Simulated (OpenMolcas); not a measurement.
**Single-point calculation, with input and output: SiHCl2OF (charge +1) (part 1 of 3)**

System: SiHCl2OF, charge +1, multiplicity 2.
Method: CASPT2/ANO-R1, sfX2C (OpenMolcas 26.06).

The geometry is that of the parent species in another charge or spin state. The geometry comes from this level: PBE0-D4/def2-TZVP.

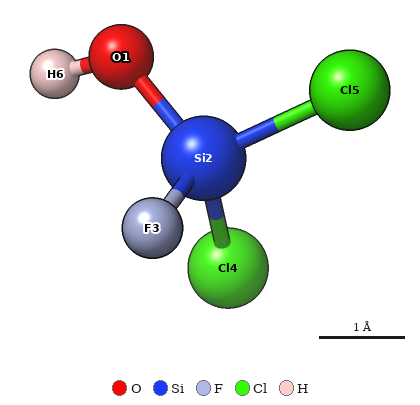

*The structure as given in the input (ball-and-stick view, seen at a tilt; atoms are numbered from 1 in the order of the input).*

## Input file
```
* Cl2FHOSi CASPT2

&GATEWAY
  Coord
  6
  angstrom
  O       -0.507700       0.453700       1.122500
  Si       0.219500       0.013400      -0.247400
  F        1.583200      -0.726700       0.044400
  Cl      -0.921300      -1.272900      -1.319600
  Cl       0.618000       1.683900      -1.294500
  H       -0.949600      -0.215500       1.648500
  Basis=ANO-R1
  Group=NoSym
  RICD

&SEWARD

&RASSCF
  FileOrb=$CurrDir/step2.RasOrb
  Spin=2
  Nactel=3 0 0
  Inactive=31
  Ras2=4
  OrbListing=NoCore
  OrbAppear=Compact

&CASPT2
  IPEA=0.25
```

Hardware: 1 thread of Intel Xeon @ 2.90GHz (Ice Lake), 64 GiB of memory available, shared host.

Command:
```bash
export MOLCAS_MEM=1860
pymolcas step3.inp > step3.log
```

## Log
```
--- Start Module: gateway ---

                                              &GATEWAY

                       available to each process: 1.9 GB of memory, 1 thread

++    Symmetry information:
      ---------------------

                    Character Table for C1

                             E
                    a        1  x, y, xy, Rz, z, xz, Ry, yz, Rx, I
--

++    Basis set information:
      ----------------------

      Basis set label: O.ANO-R...3S2P1D.

      Electronic valence basis set:
      ------------------
      Associated Effective Charge   8.000000 au
      Associated Actual Charge      8.000000 au
      Nuclear Model: Finite nucleus - Gaussian distribution
        Gaussian exponent, Xi/bohr**(-2):  5.86314E+08

      Shell  nPrim  nBasis  Cartesian Spherical Contaminant
         s      13       3        X
         p       8       2        X
         d       4       1                 X

      Basis set label: SI.ANO-R...4S3P1D.

      Electronic valence basis set:
      ------------------
      Associated Effective Charge  14.000000 au
      Associated Actual Charge     14.000000 au
      Nuclear Model: Finite nucleus - Gaussian distribution
        Gaussian exponent, Xi/bohr**(-2):  4.34677E+08

      Shell  nPrim  nBasis  Cartesian Spherical Contaminant
         s      16       4        X
         p      11       3        X
         d       7       1                 X

      Basis set label: F.ANO-R...3S2P1D.

      Electronic valence basis set:
      ------------------
      Associated Effective Charge   9.000000 au
      Associated Actual Charge      9.000000 au
      Nuclear Model: Finite nucleus - Gaussian distribution
        Gaussian exponent, Xi/bohr**(-2):  5.35469E+08

      Shell  nPrim  nBasis  Cartesian Spherical Contaminant
         s      13       3        X
         p       8       2        X
         d       4       1                 X

      Basis set label: CL.ANO-R...4S3P1D.

      Electronic valence basis set:
      ------------------
      Associated Effective Charge  17.000000 au
      Associated Actual Charge     17.000000 au
      Nuclear Model: Finite nucleus - Gaussian distribution
        Gaussian exponent, Xi/bohr**(-2):  3.84638E+08

      Shell  nPrim  nBasis  Cartesian Spherical Contaminant
         s      17       4        X
         p      11       3        X
         d       7       1                 X

      Basis set label: H.ANO-R...2S1P.

      Electronic valence basis set:
      ------------------
      Associated Effective Charge   1.000000 au
      Associated Actual Charge      1.000000 au
      Nuclear Model: Finite nucleus - Gaussian distribution
        Gaussian exponent, Xi/bohr**(-2):  2.12482E+09

      Shell  nPrim  nBasis  Cartesian Spherical Contaminant
         s       7       2        X
         p       4       1        X
--

++    Molecular structure info:
      -------------------------

                    ************************************************
                    **** Cartesian Coordinates / bohr, angstrom ****
                    ************************************************

     Center  Label                x              y              z                     x              y              z
        1      O1              -0.959414       0.857369       2.121218             -0.507700       0.453700       1.122500
        2      SI2              0.414795       0.025322      -0.467518              0.219500       0.013400      -0.247400
        3      F3               2.991814      -1.373264       0.083904              1.583200      -0.726700       0.044400
        4      CL4             -1.741005      -2.405432      -2.493683             -0.921300      -1.272900      -1.319600
        5      CL5              1.167851       3.182110      -2.446250              0.618000       1.683900      -1.294500
        6      H6              -1.794484      -0.407236       3.115214             -0.949600      -0.215500       1.648500

                    ***************************************
                    *    InterNuclear Distances / bohr    *
                    ***************************************

               1 O1            2 SI2           3 F3            4 CL4           5 CL5           6 H6
    1 O1       0.000000
    2 SI2      3.046687        0.000000
    3 F3       4.973789        2.983478        0.000000
    4 CL4      5.705616        3.829018        5.487158        0.000000
    5 CL5      5.549004        3.801024        5.520865        6.299549        0.000000
    6 H6       1.812345        4.231310        5.747234        5.954441        7.251807        0.000000

                    *******************************************
                    *    InterNuclear Distances / angstrom    *
                    *******************************************

               1 O1            2 SI2           3 F3            4 CL4           5 CL5           6 H6
    1 O1       0.000000
    2 SI2      1.612238        0.000000
    3 F3       2.632016        1.578788        0.000000
    4 CL4      3.019282        2.026229        2.903679        0.000000
    5 CL5      2.936406        2.011415        2.921516        3.333578        0.000000
    6 H6       0.959052        2.239113        3.041305        3.150954        3.837491        0.000000
--

            Nuclear Potential Energy            382.54711332 au

--- Stop Module: gateway /rc=_RC_ALL_IS_WELL_ ---
--- Module gateway spent 1 second ---

--- Start Module: seward ---

                                              &SEWARD

                       available to each process: 1.9 GB of memory, 1 thread

               SEWARD will generate:
                  Multipole Moment integrals up to order  2
                  Kinetic Energy integrals
                  Nuclear Attraction integrals (finite nuclei - Gaussian type)
                  One-Electron Hamiltonian integrals
                  Velocity integrals
                  Relativistic X2C integrals
                  Orbital angular momentum around (  0.2333   0.1126  -1.0989 )
                  Velocity quadrupole around (  0.2333   0.1126  -1.0989 )
                  Atomic mean-field integrals
                  RI decomposed two-electron repulsion integrals stored Cholesky style
                   - acCD auxiliary basis
                   - CD Threshold:   1.00E-04

                   Integrals are discarded if absolute value <: 1.00E-14
                   Integral cutoff threshold is set to       <: 1.00E-16

            Nuclear Potential Energy            382.54711332 au

      Basis set specifications :
      Symmetry species         a
      Basis functions           87

--- Stop Module: seward /rc=_RC_ALL_IS_WELL_ ---
--- Module seward spent 3 seconds ---

--- Start Module: rasscf ---

                                              &RASSCF

                       available to each process: 1.9 GB of memory, 1 thread

      Header of the ONEINT file:
      --------------------------

      OrdInt status: non-squared

      Cartesian coordinates in angstrom:
      -----------------------------------------------------
      No.  Label        X            Y            Z
      -----------------------------------------------------
       1   O1        -0.50770000   0.45370000   1.12250000
       2   SI2        0.21950000   0.01340000  -0.24740000
       3   F3         1.58320000  -0.72670000   0.04440000
       4   CL4       -0.92130000  -1.27290000  -1.31960000
       5   CL5        0.61800000   1.68390000  -1.29450000
       6   H6        -0.94960000  -0.21550000   1.64850000
      -----------------------------------------------------
      Nuclear repulsion energy =  382.54711332

++    Wave function specifications:
      -----------------------------

      Number of closed shell electrons          62
      Number of electrons in active shells       3
      Max number of holes in RAS1 space          0
      Max nr of electrons in RAS3 space          0
      Number of inactive orbitals               31
      Number of active orbitals                  4
      Number of secondary orbitals              52
      Spin quantum number                      0.5
      State symmetry                             1
--

++    Orbital specifications:
      -----------------------

      Symmetry species                           1
                                                 a
      Frozen orbitals                            0
      Inactive orbitals                         31
      Active orbitals                            4
      RAS1 orbitals                              0
      RAS2 orbitals                              4
      RAS3 orbitals                              0
      Secondary orbitals                        52
      Deleted orbitals                           0
      Number of basis functions                 87
--

++    CI expansion specifications:
      ----------------------------

      Number of CSFs                            20
      Number of determinants                    24
      Number of root(s) required                 1
      Root chosen for geometry opt.              1
      CI root used                               1

      highest root included in the CI            1
      max. size of the explicit Hamiltonian     20
--

++    Optimization specifications:
      ----------------------------

      RASSCF algorithm: LK RI/DF
      Maximum number of macro iterations       200
      Maximum number of SX iterations          100
      Threshold for RASSCF energy            1.000E-08
      Threshold for max MO rotation          1.000E-01
      Threshold for max BLB element          1.000E-04
      Level shift parameter                  5.000E-01
      Make Quasi-Newton update
--

      The MO-coefficients are taken from the file:
      step2.RasOrb
      Title: RASSCF average (pseudo-natural) orbitals

      Total molecular charge    1.00

      ************************************************************************************************************************
      *                                            Wave function control section                                             *
      ************************************************************************************************************************

                                         RASSCF iterations: Energy and convergence statistics
                                         ----------------------------------------------------

          iter iter root      energy       change     param      element    value   shift minimum  type update hh:mm:ss
 Nr of preliminary CI iterations:   1
      Total energies have been shifted. Add                -1000.00 au
        1   1  100    1  -383.27528066    0.00E+00  -8.09E-02   22  47 1  3.49E-01*  1.09   0.00    SX    NO    0:00:00
        2   1   92    1  -384.47130830   -1.20E+00*  1.03E-01*  24  39 1  3.12E-01*  0.78   0.00    SX    NO    0:00:00
        3   1  101    1  -385.30136562   -8.30E-01* -1.00E-01*  24  39 1  2.93E-01*  0.69   0.00    SX    NO    0:00:00
        4   1  101    1  -385.81357525   -5.12E-01* -7.83E-02   24  39 1  2.25E-01*  0.63   0.00    SX    NO    0:00:00
        5   1  101    1  -386.05951506   -2.46E-01* -5.93E-02   22  36 1 -1.50E-01*  0.59   2.24    LS   YES    0:00:00
        6   1  101    1  -386.16138535   -1.02E-01* -3.23E-02   22  36 1 -8.42E-02*  0.56   1.69    LS   YES    0:00:00
        7   1   80    1  -386.18187836   -2.05E-02*  3.07E-02   22  36 1 -4.57E-02*  0.54   1.29    QN   YES    0:00:00
        8   1   19    1  -386.20291713   -2.10E-02*  2.02E-02   22  36 1 -2.42E-02*  0.54   1.78    LS   YES    0:00:00
        9   1   19    1  -386.20779108   -4.87E-03* -2.24E-02   22  74 1  1.83E-02*  0.54   1.19    QN   YES    0:00:00
       10   1   22    1  -386.21179580   -4.00E-03* -1.61E-02   27  39 1  9.27E-03*  0.54   1.80    LS   YES    0:00:00
       11   1   23    1  -386.21276885   -9.73E-04* -1.41E-02   27  39 1  7.87E-03*  0.54   1.11    QN   YES    0:00:00
       12   1   23    1  -386.21367455   -9.06E-04* -1.29E-02   30  32 1  3.64E-03*  0.53   1.99    LS   YES    0:00:00
       13   1   23    1  -386.21396101   -2.86E-04* -1.05E-02   22  39 1  3.76E-03*  0.53   1.06    QN   YES    0:00:00
       14   1   22    1  -386.21429974   -3.39E-04* -1.44E-02   30  32 1  2.56E-03*  0.52   2.50    LS   YES    0:00:00
       15   1   23    1  -386.21449073   -1.91E-04* -1.07E-02   24  39 1 -2.44E-03*  0.52   1.13    QN   YES    0:00:00
       16   1   20    1  -386.21468620   -1.95E-04* -1.48E-02   23  32 1 -2.23E-03*  0.52   2.50    LS   YES    0:00:00
       17   1   23    1  -386.21483452   -1.48E-04*  1.80E-02   26  80 1 -2.21E-03*  0.51   1.87    QN   YES    0:00:00
       18   1   23    1  -386.21501512   -1.81E-04*  2.41E-02   23  32 1 -2.04E-03*  0.51   2.50    LS   YES    0:00:00
       19   1   23    1  -386.21513804   -1.23E-04*  3.09E-02   22  87 1  2.19E-03*  0.50   2.50    LS   YES    0:00:00
       20   1   23    1  -386.21515362   -1.56E-05*  3.46E-02   22  87 1  4.62E-03*  0.49   0.53    QN   YES    0:00:00
       21   1   22    1  -386.21548878   -3.35E-04*  4.26E-02   22  87 1  4.07E-03*  0.48   2.50    LS   YES    0:00:00
       22   1   23    1  -386.21618344   -6.95E-04*  5.04E-02   23  71 1 -5.32E-03*  0.46   2.50    LS   YES    0:00:00
       23   1   23    1  -386.21764899   -1.47E-03*  7.88E-02   23  71 1 -7.78E-03*  0.44   2.50    QN   YES    0:00:00
       24   1   23    1  -386.21603452    1.61E-03*  6.04E-02   23  71 1  1.37E-02*  0.47  -0.50    LS   YES    0:00:00
       25   1   23    1  -386.21714335   -1.11E-03*  6.45E-02   23  71 1 -7.90E-03*  0.45   2.50    LS   YES    0:00:00
       26   1   26    1  -386.21932381   -2.18E-03*  8.97E-02   23  71 1 -1.24E-02*  0.43   2.50    QN   YES    0:00:00
       27   1   23    1  -386.21660290    2.72E-03*  6.61E-02   23  71 1  1.43E-02*  0.46  -0.50    LS   YES    0:00:00
       28   1   31    1  -386.21837443   -1.77E-03*  6.84E-02   23  71 1 -1.09E-02*  0.44   2.50    LS   YES    0:00:00
       29   1   22    1  -386.22158244   -3.21E-03*  1.00E-01*  23  71 1 -1.60E-02*  0.41   2.50    QN   YES    0:00:00
       30   1   23    1  -386.21741619    4.17E-03*  7.08E-02   23  71 1  1.40E-02*  0.44  -0.50    LS   YES    0:00:00
       31   1   28    1  -386.22002511   -2.61E-03*  7.11E-02   23  71 1 -1.40E-02*  0.42   2.50    LS   YES    0:00:00
       32   1   37    1  -386.22418735   -4.16E-03*  1.08E-01*  18  34 1  2.00E-02*  0.40   2.50    QN   YES    0:00:00
       33   1   23    1  -386.21824703    5.94E-03*  7.39E-02   18  34 1  1.26E-02*  0.43  -0.50    LS   YES    0:00:00
       34   1   22    1  -386.22187994   -3.63E-03*  7.29E-02   23  71 1 -1.73E-02*  0.41   2.50    LS   YES    0:00:00
       35   1   60    1  -386.22724117   -5.36E-03*  1.13E-01*  18  34 1  2.36E-02*  0.39   2.50    QN   YES    0:00:00
       36   1   22    1  -386.21916833    8.07E-03*  7.56E-02   18  34 1  1.69E-02*  0.42  -0.50    LS   YES    0:00:00
       37   1   31    1  -386.22399941   -4.83E-03*  7.33E-02   18  34 1  2.09E-02*  0.40   2.50    LS   YES    0:00:00
       38   1   53    1  -386.23069508   -6.70E-03*  1.16E-01*  18  34 1  2.64E-02*  0.39   2.50    QN   YES    0:00:00
       39   1   22    1  -386.22028418    1.04E-02*  7.66E-02   18  34 1  2.15E-02*  0.41  -0.50    LS   YES    0:00:00
       40   1   25    1  -386.22644385   -6.16E-03*  7.34E-02   18  34 1  2.43E-02*  0.39   2.50    LS   YES    0:00:00
       41   1   33    1  -386.23456425   -8.12E-03*  1.23E-01*  18  34 1  2.83E-02*  0.38   2.50    QN   YES    0:00:00
       42   1   24    1  -386.22231672    1.22E-02*  7.93E-02   18  34 1  2.48E-02*  0.40  -0.50    LS   YES    0:00:00
       43   1   30    1  -386.22945434   -7.14E-03*  7.50E-02   18  34 1  2.67E-02*  0.39   2.50    LS   YES    0:00:00
       44   1   39    1  -386.23840418   -8.95E-03*  1.40E-01*  18  34 1  2.95E-02*  0.38   2.50    QN   YES    0:00:00
       45   1   68    1  -386.22572537    1.27E-02*  8.82E-02   18  34 1  2.79E-02*  0.39  -0.50    LS   YES    0:00:00
       46   1  101    1  -386.23304741   -7.32E-03*  8.25E-02   18  34 1  2.86E-02*  0.38   2.50    LS   YES    0:00:00
       47   1   40    1  -386.24181563   -8.77E-03*  1.50E-01*  18  34 1  3.00E-02*  0.38   2.50    QN   YES    0:00:00
       48   1   27    1  -386.23071947    1.11E-02*  9.31E-02   18  34 1  2.85E-02*  0.38  -0.50    LS   YES    0:00:00
       49   1   37    1  -386.23704475   -6.33E-03*  8.64E-02   18  34 1  2.92E-02*  0.38   2.50    LS   YES    0:00:00
       50   1   57    1  -386.24442601   -7.38E-03*  1.47E-01*  18  34 1  3.04E-02*  0.37   2.50    QN   YES    0:00:00
```

Run time: the OpenMolcas run behind this (6 atoms in its input) needed 30 s on one thread of Intel Xeon Platinum 8375C (Ice Lake). The machine was shared with other jobs.
